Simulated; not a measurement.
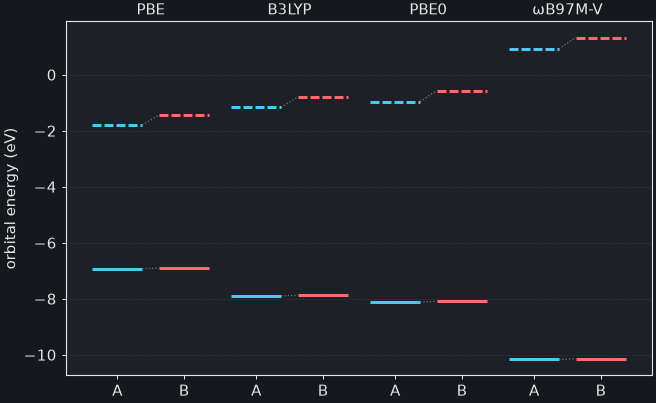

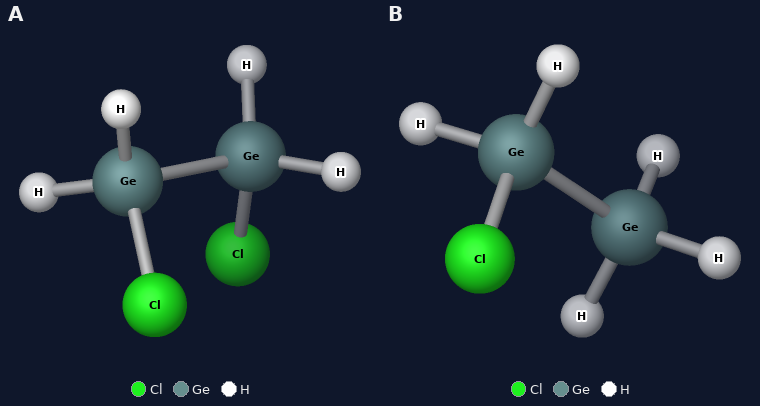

One change: A, Ge₂H₄Cl₂ (SMILES [Cl][GeH2][GeH2][Cl]), becomes B, Ge₂H₅Cl (SMILES [Cl][GeH2][GeH3]). Cl on Ge is replaced by H. HOMO (solid) and LUMO (dashed) computed in def2-TZVPP at PBE0-D4/def2-TZVP geometries, both minima by their frequencies, gas phase. Empty levels above zero depend strongly on the basis.

What does the change do to HOMO and LUMO?

Answer. PBE: the HOMO rises by 0.02 eV, the LUMO rises by 0.35 eV, and the separation goes from 5.13 to 5.47 eV. B3LYP: the HOMO rises by 0.03 eV, the LUMO rises by 0.37 eV, and the separation goes from 6.73 to 7.07 eV. PBE0: the HOMO rises by 0.03 eV, the LUMO rises by 0.39 eV, and the separation goes from 7.16 to 7.52 eV. ωB97M-V: the HOMO rises by 0.02 eV, the LUMO rises by 0.40 eV, and the separation goes from 11.09 to 11.47 eV.

Do the functionals agree on the effect?

Answer. They agree on the direction for both levels; the HOMO shift lies between 0.02 and 0.03 eV and the LUMO shift between 0.35 and 0.40 eV, while the separations themselves differ by up to 6.0 eV between functionals.

Known limits of this run: one conformer of each flexible molecule.
